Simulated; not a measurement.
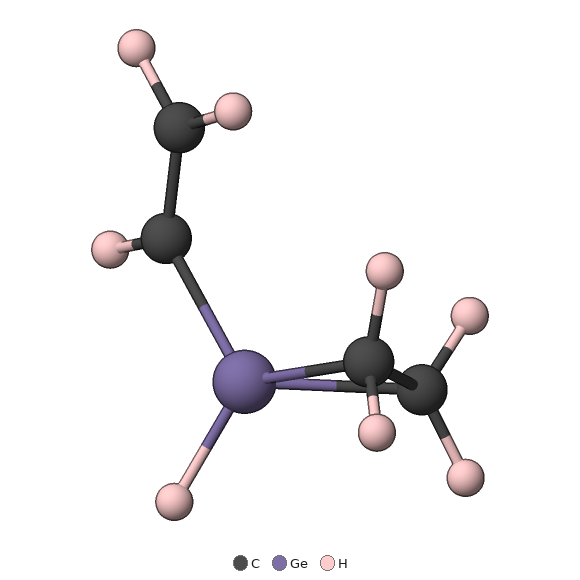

The picture comes from a calculation with the program.

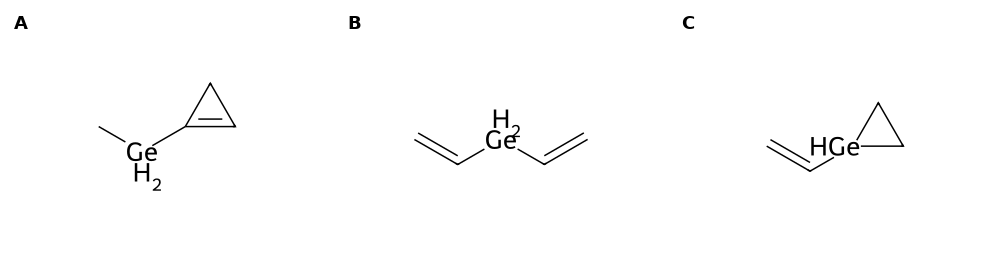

> The first picture shows one of the molecules drawn in the second. Which?

C, `C=[CH][GeH]1[CH2][CH2]1`.

Run times: 3 timed runs behind this needed 17 to 25 s of wall time each, on 2 to 4 threads of AMD EPYC 7R13 or Intel Xeon Platinum 8375C, plus one NVIDIA H100 GPU for one of the runs. Shared hosts and GPUs; development build.
